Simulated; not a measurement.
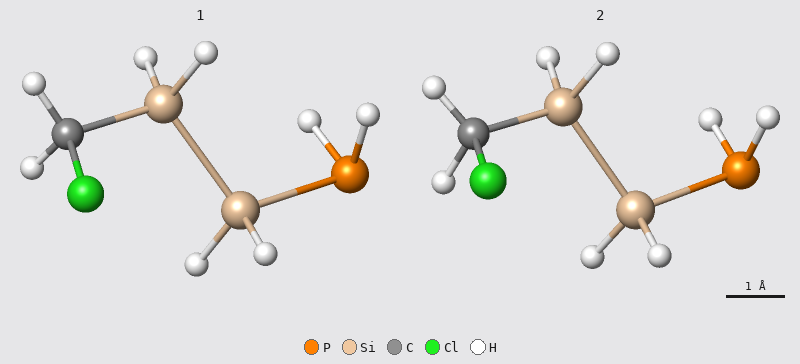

Two geometries of CH8ClPSi2, drawn at one scale. One is the start of a relaxation, the other its converged end. Style: ball-and-stick. Shown at a tilt.

The calculation used RKS PBE-D4/cc-pVDZ. Settings: no spin polarisation; force threshold 0.015 eV/Å; at most 40 steps.

Which geometry has the lower energy?

Structure 1 is the relaxed one. The run was meant to prepare an end point of a later path (inversion) calculation, from a guessed geometry; whether the relaxed structure still is that end point isn't judged here. After 7 geometry steps the energy has fallen by 60.3 kJ/mol. The largest force component goes from 3.7 to 0.0082 eV/Å. The largest move after the best rigid fit is that of an H atom, 0.32 Å. Largest moves by element: H 0.32 Å, Cl 0.26 Å, P 0.18 Å, C 0.10 Å, Si 0.09 Å. Among the contacts that change: C–Si 1.803 → 1.919 Å, C–H 1.201 → 1.108 Å, H–P 1.356 → 1.447 Å, P–Si 2.214 → 2.298 Å. Bond angles that change, for instance: Si–P–H 100.3° → 93.4°, H–P–H 98.3° → 92.4°, H–Si–H 103.7° → 108.4°. The run took 30 s on 2 threads of Arm Neoverse V2, on a shared host, peak memory 0.2 GiB.
